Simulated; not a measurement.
# Ba on Co(0001): the work function

The potential energy of an electron, averaged over planes parallel to the surface, for a clean slab of Co(0001) and one with Ba on its upper face (PBE). Zero is each slab's Fermi level.

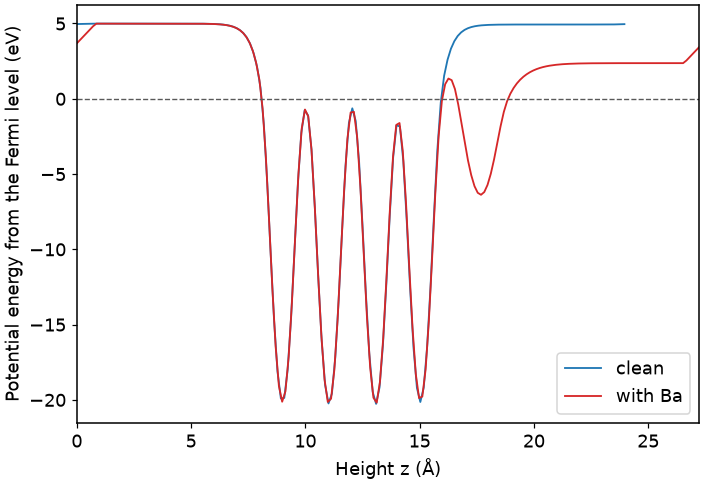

There is one Ba atom to 21.8 Å² of surface. Ba lowers the work function of the covered face from 4.93 to 2.36 eV; the bare lower face of the same slab stays at 4.99 eV. A drop means that the layer carries a dipole with its positive end outwards, of 0.31 e Å for each adsorbate. The slopes at the cell's edges are the counter-step of the dipole correction.

Values given without a source come from calculations.

Run times and hardware (PBE, spin-polarised, cutoff 420 eV), all on 4 threads of Arm Neoverse V1, shared host:

| run | formula | atoms | k-mesh | wall time |
| --- | --- | --- | --- | --- |
| relaxation of atoms | Co | 4 | 14×14×1 | 44 s |
| relaxation of atoms and DOS | BaCo16 | 17 | 7×7×1 | 32 min |
